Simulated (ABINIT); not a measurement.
GaF: berry calculation

GaF (P1, 2 atoms in the cell), computed with Kohn-Sham DFT of a periodic cell, PBE, unnamed-code PAW PBE default generated set, frozen core, no spin polarisation (ABINIT 10.8.3).

The structure was built on a prototype by a generator; it need not be a known phase.

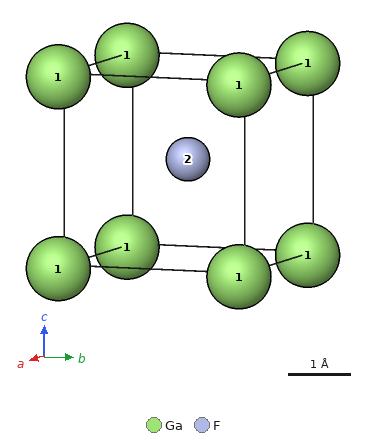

**Figure 1.** The structure (ball-and-stick view of the cell of the calculation, seen slightly off an axis; atoms are numbered from 1 in the order of the input). An atom can appear more than once, as a periodic image.

Summary:

- outcome: converged
- space group (tolerance 0.01 Å): P1 (1)
- electrons treated: 20
- free energy: −2815.9116 eV
- Fermi energy: 1.845 eV
- pressure: 0.07 GPa
- largest force (length of the vector): 0.139 eV/Å
- hardware: 1 thread of Intel Xeon (Granite Rapids), 64 GiB of memory available, shared host
- wall time: 1.9 min
- peak memory: 0.29 GiB

Notes:

Settings chosen away from the usual ones: nline set to 2; diemac set to 5.0.

The input:
```
pp_dirpath "./"
pseudos "Ga.GGA_PBE-dft.xml, F.GGA_PBE-dft.xml"

acell 3.16592 3.16592 3.16592 Angstrom
rprim
     1.0000000000     0.0000000000     0.0000000000
     0.0000000000     1.0000000000     0.0000000000
     0.0000000000     0.0000000000     1.0000000000
ntypat 2
znucl 31 9
natom 2
typat 1 2
chkprim 0
chksymtnons 0
tolsym 1.0e-6
xred
   0.0051370000  -0.0301220000  -0.0192450000
   0.4953150000   0.4937250000   0.5162180000

ecut 16.0
pawecutdg 32.0
pawxcdev 0

kptopt 3
ngkpt 6 6 6
nshiftk 1
shiftk 0.0 0.0 0.0
istwfk *1

ixc 11

nband 10
occopt 1

nstep 80
diemac 5.0
nline 2
tolvrs 1.0e-11

iomode 3
prteig 0
prtebands 0
prtwf 0
prtden 0

berryopt -1
rfdir 1 1 1
```

Command:
```bash
abinit run.abi > log 2>&1
```

What the program printed:
```
.Version 10.8.3 of ABINIT
 Symmetries : space group P1 (#  1); Bravais aP (primitive triclinic)
================================================================================
 Values of the parameters that define the memory need of the present run
     intxc =       0    ionmov =       0      iscf =      17    lmnmax =      30
     lnmax =       8     mgfft =      24  mpssoang =       4    mqgrid =    3001
     natom =       2  nloc_mem =       2    nspden =       1   nspinor =       1
    nsppol =       1      nsym =       1    n1xccc =       1    ntypat =       2
    occopt =       1   xclevel =       2
       mpw =         691          nfft =       13824          nkpt =         216
 PAW method is used; the additional fine FFT grid is defined by:
   mgfftf=        32    nfftf =     32768
================================================================================
================================================================================

--------------------------------------------------------------------------------
------------- Echo of variables that govern the present computation ------------
--------------------------------------------------------------------------------
 -outvars: echo values of preprocessed input variables --------
            acell      5.9827217365E+00  5.9827217365E+00  5.9827217365E+00 Bohr
              amu      6.97230000E+01  1.89984032E+01
         berryopt          -1
          chkprim           0
      chksymtnons           0
           diemac      5.00000000E+00
             ecut      1.60000000E+01 Hartree
                       outvar_i_n : Printing only first  50 k-points.
              ixc          11
                       outvar_i_n : Printing only first  50 k-points.
           kptopt           3
         kptrlatt        6    0    0      0    6    0      0    0    6
          kptrlen      3.58963304E+01
            natom           2
            nband          10
            ngfft          24      24      24
          ngfftdg          32      32      32
             nkpt         216
            nline           2
            nstep          80
             nsym           1
           ntypat           2
        pawecutdg      3.20000000E+01 Hartree
         pawxcdev           0
           prtden           0
        prtebands           0
           prteig           0
            prtwf           0
          spgroup           1
           tolsym      1.00000000E-06
           tolvrs      1.00000000E-11
            typat      1  2
           useylm           1
                       outvars : Printing only first  50 k-points.
           xangst      1.6263331040E-02 -9.5363842240E-02 -6.0928130400E-02
                       1.5681276648E+00  1.5630938520E+00  1.6343048906E+00
            xcart      3.0733241561E-02 -1.8021154415E-01 -1.1513747982E-01
                       2.9633318169E+00  2.9538192894E+00  3.0883886494E+00
             xred      5.1370000000E-03 -3.0122000000E-02 -1.9245000000E-02
                       4.9531500000E-01  4.9372500000E-01  5.1621800000E-01
            znucl       31.00000    9.00000

================================================================================

 chkinp: Checking input parameters for consistency.

================================================================================
== DATASET  1 ==================================================================

--- !DatasetInfo
iteration_state: {dtset: 1, }
dimensions: {natom: 2, nkpt: 216, mband: 10, nsppol: 1, nspinor: 1, nspden: 1, mpw: 691, }
cutoff_energies: {ecut:  16.0, pawecutdg:  32.0, }
electrons: {nelect:   2.00000000E+01, charge:   0.00000000E+00, occopt:   1.00000000E+00, tsmear:   1.00000000E-02, }
meta: {optdriver: 0, ionmov: 0, optcell: 0, iscf: 17, paral_kgb: 0, }
...

 Exchange-correlation functional for the present dataset will be:
  GGA: Perdew-Burke-Ernzerhof functional - ixc=11
  J.P.Perdew, K.Burke, M.Ernzerhof, PRL 77, 3865 (1996)

 Real(R)+Recip(G) space primitive vectors, cartesian coordinates (Bohr,Bohr^-1):
 R(1)=  5.9827217  0.0000000  0.0000000  G(1)=  0.1671480  0.0000000  0.0000000
 R(2)=  0.0000000  5.9827217  0.0000000  G(2)=  0.0000000  0.1671480  0.0000000
 R(3)=  0.0000000  0.0000000  5.9827217  G(3)=  0.0000000  0.0000000  0.1671480
 Unit cell volume ucvol=  2.1413932E+02 bohr^3
 Angles (23,13,12)=  9.00000000E+01  9.00000000E+01  9.00000000E+01 degrees

 Coarse grid specifications (used for wave-functions):

 getcut: wavevector=  0.0000  0.0000  0.0000  ngfft=  24  24  24
         ecut(hartree)=     16.000   => boxcut(ratio)=   2.22786

 getcut : COMMENT -
  Note that boxcut > 2.2 ; recall that boxcut=Gcut(box)/Gcut(sphere) = 2
  is sufficient for exact treatment of convolution.
  Such a large boxcut is a waste : you could raise ecut
  e.g. ecut=   19.853388 Hartrees makes boxcut=2

 Fine grid specifications (used for densities):

 getcut: wavevector=  0.0000  0.0000  0.0000  ngfft=  32  32  32
         ecut(hartree)=     32.000   => boxcut(ratio)=   2.10044

--- Pseudopotential description ------------------------------------------------
- pspini: atom type   1  psp file is ./Ga.GGA_PBE-dft.xml
 Pseudopotential format is: paw10
 basis_size (lnmax)=  8 (lmn_size= 30), orbitals=   0   0   1   1   2   2   2   3
 Spheres core radius: rc_sph= 2.63805767
 Shapefunction is NUMERIC type: directly read from atomic data file
 Radius for shape functions =  2.63805767
 Compensation charge density is not taken into account in XC energy/potential

- pspini: atom type   2  psp file is ./F.GGA_PBE-dft.xml
 Pseudopotential format is: paw10
 basis_size (lnmax)=  5 (lmn_size= 13), orbitals=   0   0   1   1   2
 Spheres core radius: rc_sph= 1.81224735
 Shapefunction is NUMERIC type: directly read from atomic data file
 Radius for shape functions =  1.81224735
 Compensation charge density is not taken into account in XC energy/potential

   6.33858032E+02                                ecore*ucvol(ha*bohr**3)
--------------------------------------------------------------------------------

  initberry: for direction 1, nkstr =   6, nstr =     36
  initberry: for direction 2, nkstr =   6, nstr =     36
  initberry: for direction 3, nkstr =   6, nstr =     36

================================================================================

--- !BeginCycle
iteration_state: {dtset: 1, }
solver: {iscf: 17, nstep: 80, nline: 2, wfoptalg: 10, }
tolerances: {tolvrs: 1.00E-11, }
...

     iter   Etot(hartree)      deltaE(h)  residm     nres2
 ETOT  1  -102.37857207220    -1.024E+02 5.174E+00 3.110E+01
 ETOT  2  -103.97063396010    -1.592E+00 3.966E+00 1.044E+02
 ETOT  3  -103.64708213197     3.236E-01 8.583E-01 4.005E+01
 ETOT  4  -103.56563659266     8.145E-02 4.330E-01 1.862E+01
 ETOT  5  -103.55065200997     1.498E-02 2.187E-01 1.587E+01
 ETOT  6  -103.51987735380     3.077E-02 1.411E-01 8.167E+00
 ETOT  7  -103.50858204858     1.130E-02 5.894E-02 5.336E+00
 ETOT  8  -103.48243596430     2.615E-02 2.890E-02 4.232E-01
 ETOT  9  -103.48334652143    -9.106E-04 9.082E-03 2.992E-01
 ETOT 10  -103.48395843636    -6.119E-04 6.217E-03 7.556E-01
 ETOT 11  -103.48285273032     1.106E-03 2.643E-03 9.869E-02
 ETOT 12  -103.48280442275     4.831E-05 1.490E-03 3.938E-03
 ETOT 13  -103.48290268107    -9.826E-05 4.334E-04 3.208E-02
 ETOT 14  -103.48290311841    -4.373E-07 2.256E-04 2.656E-02
 ETOT 15  -103.48292528465    -2.217E-05 1.269E-04 3.801E-02
 ETOT 16  -103.48289658515     2.870E-05 9.370E-05 2.737E-02
 ETOT 17  -103.48285258891     4.400E-05 5.457E-05 6.368E-03
 ETOT 18  -103.48285463297    -2.044E-06 4.449E-05 6.699E-03
 ETOT 19  -103.48285154265     3.090E-06 1.932E-05 3.587E-03
 ETOT 20  -103.48284699557     4.547E-06 1.583E-05 7.227E-04
 ETOT 21  -103.48284677473     2.208E-07 9.530E-06 7.269E-04
 ETOT 22  -103.48284289180     3.883E-06 9.125E-06 1.224E-04
 ETOT 23  -103.48284301141    -1.196E-07 3.586E-06 3.800E-05
 ETOT 24  -103.48284303126    -1.985E-08 2.239E-06 1.472E-05
 ETOT 25  -103.48284307715    -4.589E-08 1.190E-06 2.830E-05
 ETOT 26  -103.48284305976     1.740E-08 7.671E-07 1.638E-05
 ETOT 27  -103.48284303327     2.649E-08 8.248E-07 2.274E-06
 ETOT 28  -103.48284303537    -2.104E-09 6.768E-07 1.463E-07
 ETOT 29  -103.48284304071    -5.343E-09 6.537E-07 3.660E-08
 ETOT 30  -103.48284304520    -4.484E-09 5.004E-07 1.412E-09
 ETOT 31  -103.48284304862    -3.422E-09 4.370E-07 7.450E-09
 ETOT 32  -103.48284305133    -2.709E-09 3.346E-07 1.151E-08
 ETOT 33  -103.48284305342    -2.091E-09 2.911E-07 2.225E-10
 ETOT 34  -103.48284305511    -1.693E-09 2.242E-07 5.176E-10
 ETOT 35  -103.48284305646    -1.350E-09 1.936E-07 6.124E-10
 ETOT 36  -103.48284305755    -1.083E-09 1.489E-07 6.259E-10
 ETOT 37  -103.48284305842    -8.716E-10 1.288E-07 1.207E-09
 ETOT 38  -103.48284305912    -7.025E-10 9.913E-08 1.333E-09
 ETOT 39  -103.48284305969    -5.656E-10 8.571E-08 1.623E-09
 ETOT 40  -103.48284306014    -4.557E-10 6.585E-08 1.276E-09
 ETOT 41  -103.48284306051    -3.690E-10 5.698E-08 1.344E-09
 ETOT 42  -103.48284306081    -3.004E-10 4.385E-08 1.596E-09
 ETOT 43  -103.48284306105    -2.413E-10 3.787E-08 1.572E-09
 ETOT 44  -103.48284306125    -1.980E-10 2.912E-08 1.982E-09
 ETOT 45  -103.48284306141    -1.567E-10 2.517E-08 1.660E-09
 ETOT 46  -103.48284306153    -1.258E-10 1.922E-08 1.227E-09
 ETOT 47  -103.48284306164    -1.052E-10 1.668E-08 1.219E-09
 ETOT 48  -103.48284306172    -8.447E-11 1.281E-08 1.383E-09
 ETOT 49  -103.48284306179    -7.073E-11 1.112E-08 1.631E-09
 ETOT 50  -103.48284306184    -5.097E-11 8.474E-09 1.100E-09
 ETOT 51  -103.48284306189    -4.680E-11 7.362E-09 1.207E-09
 ETOT 52  -103.48284306194    -4.383E-11 5.645E-09 2.337E-09
 ETOT 53  -103.48284306196    -2.072E-11 4.853E-09 3.494E-10
 ETOT 54  -103.48284306198    -2.373E-11 3.715E-09 1.349E-11
 ETOT 55  -103.48284306200    -1.960E-11 3.195E-09 7.094E-12

 At SCF step   55       nres2   =  7.09E-12 < tolvrs=  1.00E-11 =>converged.

 Computing the polarization (Berry phase) for reciprocal vector:
  0.16667  0.00000  0.00000 (in reduced coordinates)
  0.02786  0.00000  0.00000 (in cartesian coordinates - atomic units)
 Number of strings:    36
 Number of k points in string:    6

 Summary of the results
 Electronic Berry phase    -1.235419254E-02
            Ionic phase    -4.660140000E-01
            Total phase    -4.783681925E-01
    Remapping in [-1,1]    -4.783681925E-01

           Polarization    -1.336486842E-02 (a.u. of charge)/bohr^2
           Polarization    -7.646678235E-01 C/m^2

 Computing the polarization (Berry phase) for reciprocal vector:
  0.00000  0.16667  0.00000 (in reduced coordinates)
  0.00000  0.02786  0.00000 (in cartesian coordinates - atomic units)
 Number of strings:    36
 Number of k points in string:    6

 Summary of the results
 Electronic Berry phase     3.831601951E-01
            Ionic phase    -9.355110000E-01
            Total phase    -5.523508049E-01
    Remapping in [-1,1]    -5.523508049E-01

           Polarization    -1.543182834E-02 (a.u. of charge)/bohr^2
           Polarization    -8.829284522E-01 C/m^2

 Computing the polarization (Berry phase) for reciprocal vector:
  0.00000  0.00000  0.16667 (in reduced coordinates)
  0.00000  0.00000  0.02786 (in cartesian coordinates - atomic units)
 Number of strings:    36
 Number of k points in string:    6

 Summary of the results
 Electronic Berry phase     5.918303391E-02
            Ionic phase    -6.366590000E-01
            Total phase    -5.774759661E-01
    Remapping in [-1,1]    -5.774759661E-01

           Polarization    -1.613378654E-02 (a.u. of charge)/bohr^2
           Polarization    -9.230908263E-01 C/m^2

 Polarization in cartesian coordinates (a.u.):
 (the sum of the electronic and ionic Berry phase has been folded into [-1, 1])
     Electronic berry phase:       -0.345157058E-03   0.107049040E-01   0.165348255E-02
     ...includes PAW on-site term:  0.420205327E-05  -0.101425441E-04  -0.149492708E-04
     Ionic:                        -0.130197114E-01  -0.261367324E-01  -0.177872691E-01
     Total:                        -0.133648684E-01  -0.154318283E-01  -0.161337865E-01

 Polarization in cartesian coordinates (C/m^2):
 (the sum of the electronic and ionic Berry phase has been folded into [-1, 1])
     Electronic berry phase:       -0.197480804E-01   0.612478582E+00   0.946036180E-01
     ...includes PAW on-site term:  0.240419496E-03  -0.580303291E-03  -0.855319037E-03
     Ionic:                        -0.744919743E+00  -0.149540703E+01  -0.101769444E+01
     Total:                        -0.764667824E+00  -0.882928452E+00  -0.923090826E+00

 Cartesian components of stress tensor (hartree/bohr^3)
  sigma(1 1)= -9.04071029E-07  sigma(3 2)=  3.37069501E-06
  sigma(2 2)= -2.31869326E-06  sigma(3 1)= -1.38643404E-06
  sigma(3 3)= -4.09894581E-06  sigma(2 1)= -9.00864889E-07

--- !ResultsGS
iteration_state: {dtset: 1, }
comment   : Summary of ground state results
lattice_vectors:
- [  5.9827217,   0.0000000,   0.0000000, ]
- [  0.0000000,   5.9827217,   0.0000000, ]
- [  0.0000000,   0.0000000,   5.9827217, ]
lattice_lengths: [   5.98272,    5.98272,    5.98272, ]
lattice_angles: [ 90.000,  90.000,  90.000, ] # degrees, (23, 13, 12)
lattice_volume:   2.1413932E+02
convergence: {deltae: -1.960E-11, res2:  7.094E-12, residm:  3.195E-09, diffor: null, }
etotal    :  -1.03482843E+02
entropy   :   0.00000000E+00
fermie    :   6.78140481E-02
cartesian_stress_tensor: # hartree/bohr^3
- [ -9.04071029E-07,  -9.00864889E-07,  -1.38643404E-06, ]
- [ -9.00864889E-07,  -2.31869326E-06,   3.37069501E-06, ]
- [ -1.38643404E-06,   3.37069501E-06,  -4.09894581E-06, ]
pressure_GPa:   7.1804E-02
xred      :
- [  5.1370E-03,  -3.0122E-02,  -1.9245E-02, Ga]
- [  4.9532E-01,   4.9373E-01,   5.1622E-01,  F]
cartesian_forces: # hartree/bohr
- [  6.12371501E-04,  -1.50819303E-03,  -2.16778684E-03, ]
- [ -6.12371501E-04,   1.50819303E-03,   2.16778684E-03, ]
force_length_stats: {min:   2.71089374E-03, max:   2.71089374E-03, mean:   2.71089374E-03, }
...

 Integrated electronic density in atomic spheres:
 ------------------------------------------------
 Atom  Sphere_radius  Integrated_density
    1        2.63806         11.67874458
    2        1.81225          6.62441413

================================================================================

 ----iterations are completed or convergence reached----

 Mean square residual over all n,k,spin=   32.289E-13; max=  31.954E-10
 reduced coordinates (array xred) for    2 atoms
       0.005137000000     -0.030122000000     -0.019245000000
       0.495315000000      0.493725000000      0.516218000000
 rms dE/dt=  9.3640E-03; max dE/dt=  1.2959E-02; dE/dt below (all hartree)
    1      -0.003740319774      0.008931808114      0.012959182475
    2       0.003586976810     -0.009114390298     -0.012979348445

 cartesian coordinates (angstrom) at end:
    1      0.01626333104000    -0.09536384224000    -0.06092813040000
    2      1.56812766480000     1.56309385200000     1.63430489056000

 cartesian forces (hartree/bohr) at end:
    1      0.00061237150139    -0.00150819302711    -0.00216778684201
    2     -0.00061237150139     0.00150819302711     0.00216778684201
 frms,max,avg= 1.5651352E-03 2.1677868E-03   1.282E-05  1.526E-05  1.685E-06 h/b

 cartesian forces (eV/Angstrom) at end:
    1      0.03148940868630    -0.07755440365997    -0.11147208133979
    2     -0.03148940868630     0.07755440365997     0.11147208133979
 frms,max,avg= 8.0482489E-02 1.1147208E-01   6.590E-04  7.847E-04  8.666E-05 e/A
 length scales=  5.982721736534  5.982721736534  5.982721736534 bohr
              =  3.165920000000  3.165920000000  3.165920000000 angstroms
 Fermi (or HOMO) energy (hartree) =   0.06781   Average Vxc (hartree)=  -0.35081
 Eigenvalues (hartree) for nkpt= 216  k points:
 kpt#   1, nband= 10, wtk=  0.00463, kpt=  0.0000  0.0000  0.0000 (reduced coord)
  -0.75105   -0.45847   -0.45846   -0.45235   -0.45233   -0.45228   -0.15523   -0.06058
  -0.06027   -0.05970
 prteigrs : prtvol=0 or 1, do not print more k-points.

--- !EnergyTerms
iteration_state     : {dtset: 1, }
comment             : Components of total free energy in Hartree
kinetic             :  1.16773199414671E+01
hartree             :  3.85452075017573E+01
xc                  : -5.47763427180699E+00
Ewald energy        : -6.38295955034095E+01
psp_core            :  2.96002641492592E+00
local_psp           : -9.05660351279070E+01
PAW spherical_terms :  3.20786723123182E+00
total_energy        : -1.03482843813741E+02
total_energy_eV     : -2.81591163284824E+03
...

--- !EnergyTermsDC
iteration_state     : {dtset: 1, }
comment             : '"Double-counting" decomposition of free energy'
band_energy         : -6.59320251071497E+00
Ewald energy        : -6.38295955034095E+01
psp_core            :  2.96002641492592E+00
xc_dc               : -3.81541646339608E+01
PAW spherical_terms :  2.13409317115987E+00
total_energy_dc     : -1.03482843061999E+02
total_energy_dc_eV  : -2.81591161239230E+03
...

--- !EnergyTermsWithPAWCore
iteration_state     : {dtset: 1, }
comment             : 'Components of total free energy, including PAW core contributions'
Total energy        : -2.02291282810217E+03
Total energy DC     : -2.02291282735043E+03
Total energy (eV)   : -5.50462623074379E+04
Total energy DC (eV): -5.50462622869820E+04
...

 Cartesian components of stress tensor (hartree/bohr^3)
  sigma(1 1)= -9.04071029E-07  sigma(3 2)=  3.37069501E-06
  sigma(2 2)= -2.31869326E-06  sigma(3 1)= -1.38643404E-06
  sigma(3 3)= -4.09894581E-06  sigma(2 1)= -9.00864889E-07

-Cartesian components of stress tensor (GPa)         [Pressure=  7.1804E-02 GPa]
- sigma(1 1)= -2.65986880E-02  sigma(3 2)=  9.91692709E-02
- sigma(2 2)= -6.82183110E-02  sigma(3 1)= -4.07902978E-02
- sigma(3 3)= -1.20595149E-01  sigma(2 1)= -2.65043601E-02

== END DATASET(S) ==============================================================
================================================================================

 -outvars: echo values of variables after computation  --------
            acell      5.9827217365E+00  5.9827217365E+00  5.9827217365E+00 Bohr
           etotal     -1.0348284306E+02
            fcart      6.1237150139E-04 -1.5081930271E-03 -2.1677868420E-03
                      -6.1237150139E-04  1.5081930271E-03  2.1677868420E-03
           strten     -9.0407102927E-07 -2.3186932635E-06 -4.0989458131E-06
                       3.3706950083E-06 -1.3864340425E-06 -9.0086488938E-07
           xangst      1.6263331040E-02 -9.5363842240E-02 -6.0928130400E-02
                       1.5681276648E+00  1.5630938520E+00  1.6343048906E+00
             xred      5.1370000000E-03 -3.0122000000E-02 -1.9245000000E-02
                       4.9531500000E-01  4.9372500000E-01  5.1621800000E-01
 Calculation completed.
```

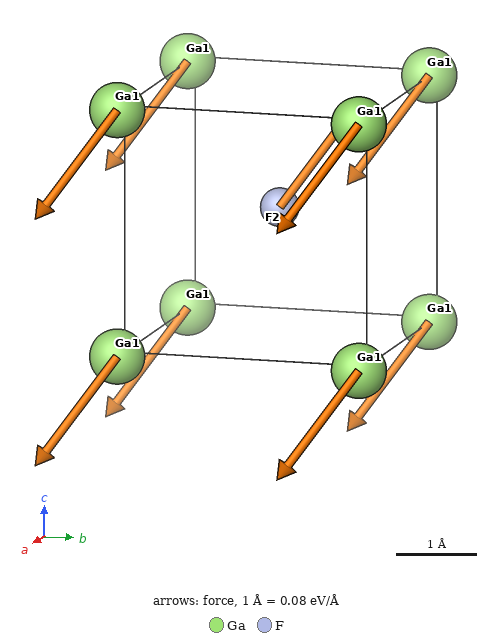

**Figure 2.** Forces on the atoms as orange arrows (ball-and-stick view of the cell of the calculation, seen slightly off an axis; atoms are numbered from 1 in the order of the input). The largest act on Ga1 (0.14 eV/Å); F2 (0.14 eV/Å). The geometry is not a stationary point of this energy.
